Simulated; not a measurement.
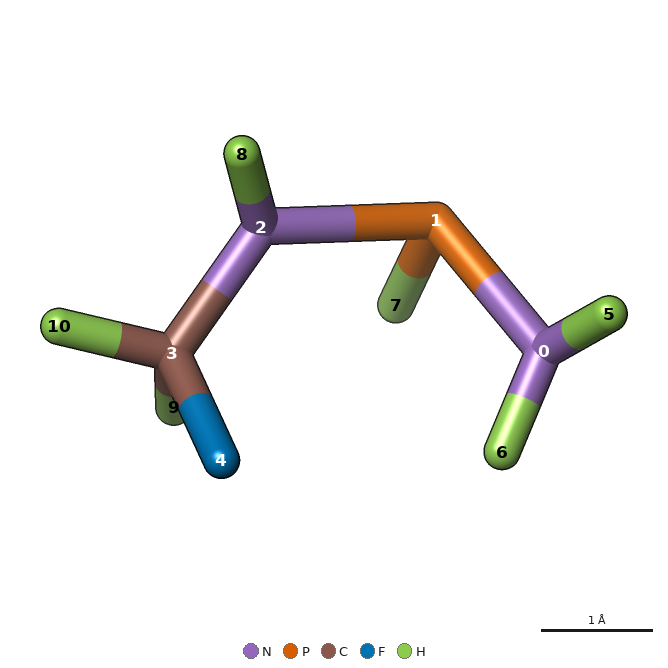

The picture shows the input geometry. Atoms are numbered from 0, in the order of the input.

Input:

```yaml
crystal:
  periodic: [false, false, false]
  atoms:
    - {symbol: N, position_ang: [-1.130314, 1.295410, 0.935972]}
    - {symbol: P, position_ang: [-0.801225, -0.338119, 1.215969]}
    - {symbol: N, position_ang: [0.615221, -0.810190, 0.370560]}
    - {symbol: C, position_ang: [0.800047, -0.656164, -1.009608]}
    - {symbol: F, position_ang: [0.992463, 0.684270, -1.392681]}
    - {symbol: H, position_ang: [-0.807353, 1.923776, 1.654522]}
    - {symbol: H, position_ang: [-0.993394, 1.684615, 0.014048]}
    - {symbol: H, position_ang: [-1.667718, -0.848518, 0.215686]}
    - {symbol: H, position_ang: [1.463420, -0.800310, 0.916197]}
    - {symbol: H, position_ang: [-0.090340, -0.994583, -1.545593]}
    - {symbol: H, position_ang: [1.684593, -1.197088, -1.354469]}
basis:
  gaussian: {orbitals: def2-SVP}
hamiltonian: {xc: {name: BLYP}}
md: {timestep: 1 fs, n_steps: 50, ensemble: nvt_langevin, temperature: 700, initial_velocities: maxwell_boltzmann, friction: 0.01, seed: 613}
```

Command:

```sh
dft run in.yaml --threads 4 --pin off --events-out ev --progress --plain --max-ram 10444MiB
```

Output (its end):

```
mean field -16109.71055602 eV, -592.0209433798 hartree, gradient 2.2e-5 eV, S^2 0.000000; 1 other end points of the search recorded, 0 dependent functions left out
the calculation of the forces begins
reference -16109.71086935 eV, -592.0209548943 hartree; 25, 25 occupied and 79, 79 virtual orbitals, 1205 factors
md step    50: t =    50.00 fs  T =   662.9 K  F+E_penalty+E_count = -16109.71055602 eV  E_kin = 0.942586 eV  (31 SCF iters)
Total energy: -16109.71086935 eV, -592.0209548943 hartree
Atom 0 at    -0.950586     1.412772     1.002133 Å, force     0.263122     0.220253     2.063685 eV/Å
Atom 1 at    -0.655749    -0.248018     1.376357 Å, force    -0.174585     0.449659    -1.954121 eV/Å
Atom 2 at     0.546995    -0.770921     0.145869 Å, force    -0.674237    -0.733330    -2.154449 eV/Å
Atom 3 at     0.730182    -0.735576    -1.289965 Å, force    -1.408709     1.996820    -0.480542 eV/Å
Atom 4 at     0.961848     0.706354    -1.861008 Å, force    -0.084999    -1.358237     0.911694 eV/Å
Atom 5 at    -0.468758     2.012977     1.711184 Å, force    -0.389383    -0.049682    -1.038256 eV/Å
Atom 6 at    -1.000449     1.778518     0.053486 Å, force     0.192566     0.093814    -0.213971 eV/Å
Atom 7 at    -1.750849    -0.721019     0.583554 Å, force    -0.199205    -0.350362     0.052844 eV/Å
Atom 8 at     1.429712    -0.722339     0.557996 Å, force     2.311281    -0.023917     1.155919 eV/Å
Atom 9 at    -0.182672    -0.971848    -1.911552 Å, force     0.314310    -0.261853     0.846158 eV/Å
Atom 10 at     1.606807    -1.275471    -1.729572 Å, force    -0.150162     0.016836     0.811040 eV/Å
Dipole moment:     0.068360    -0.122779     0.199005 e Å
```

The calculation finished and met its thresholds.

Time and hardware: the run behind this (11 atoms in its input) needed 21 s of wall time on 4 threads of AMD EPYC 9R45. The host was shared with other jobs. The program was a development build.
